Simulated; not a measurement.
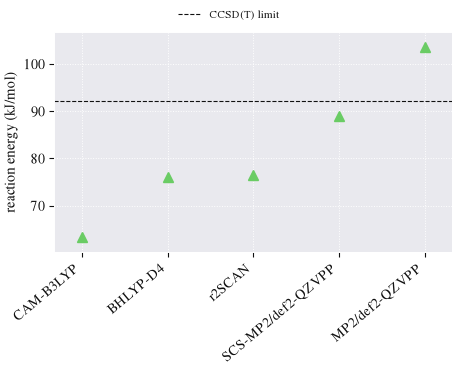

Electronic reaction energy of C₄H₉BCl₂ (CC(C)CB(Cl)Cl) + HF (F) → C₄H₉F (CC(C)CF) + BHCl₂ (ClBCl) (SMILES in brackets) at several levels (functionals in def2-TZVPP unless a basis is named), isolated molecules at PBE0-D4 triple-zeta geometries, minima by their frequencies, no zero-point or thermal terms. The line is frozen-core CCSD(T) at the basis limit (MP2 extrapolated from triple and quadruple zeta, plus CCSD(T) less MP2 in a smaller set). No dispersion term is added to CAM-B3LYP and r2SCAN. The distance of SCS-MP2/def2-QZVPP and MP2/def2-QZVPP to the limit includes basis error. The limit lies 5.9 kJ/mol from CCSD(T)/def2-TZVPP, so the line itself is uncertain by a part of that.

**Which level comes closest to the line (CCSD(T) limit), and which misses most?**

Closest SCS-MP2/def2-QZVPP (88.9 kJ/mol), against 92.1 kJ/mol; farthest CAM-B3LYP (63.4 kJ/mol).

**What do zero-point energy and temperature add?**

Zero-point change 4.6 kJ/mol; at 298.15 K and 1 bar the CCSD(T) limit plus thermal terms gives an enthalpy of reaction of 92.6 and a free energy of 87.8 kJ/mol (harmonic PBE0-D4 modes, ideal gas).

Caveats: one conformer of each flexible molecule.
